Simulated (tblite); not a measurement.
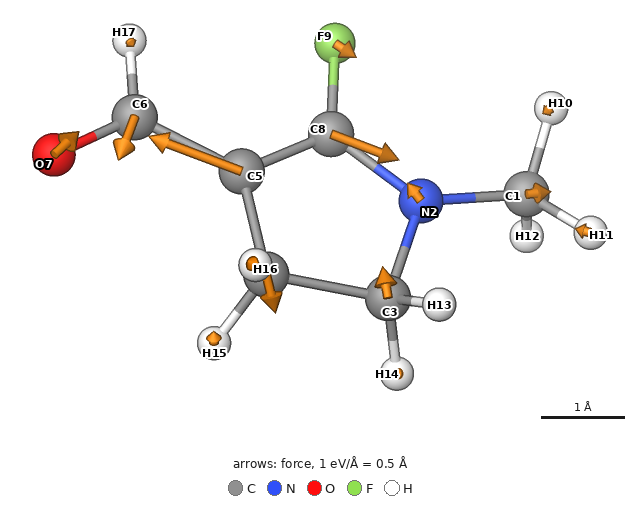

Starting geometry of C$_{6}$H$_{8}$FNO with the computed forces as orange arrows. Style: ball-and-stick. Shown at a tilt.

Computed with tblite 0.8.0, GFN2-xTB geometry optimisation, gas phase. 

Is this structure relaxed? If not, where do the atoms go?

Answer. It isn't relaxed: the largest force vector, on a C atom, is 2.45 eV/Å. The final displacements have little in common with the starting forces (cosine between the two patterns 0.14). The energy falls by 4.43 kcal/mol in 81 geometry steps. An H atom moves most after the best rigid fit: 0.40 Å. Largest moves by element: H 0.40 Å, F 0.16 Å, C 0.05 Å, O 0.05 Å, N 0.01 Å. Near-neighbour distances that change, for instance: C–N 1.379 → 1.346 Å, C–C 1.328 → 1.357 Å, C–C 1.488 → 1.515 Å, C–C 1.455 → 1.429 Å. Bond angles that change, for instance: N–C–F 123.4° → 118.2°, C–C–C 111.0° → 107.1°, C–C–C 124.1° → 127.7°. Among other motions, torsion angles change about C–N by about 25°.

The GFN2-xTB geometry optimisation behind this (17 atoms in its input) took 0.4 s (wall time) on one thread of Arm Neoverse V2, with a peak memory of 0.18 GiB. The host was shared with other jobs, which can slow a run.
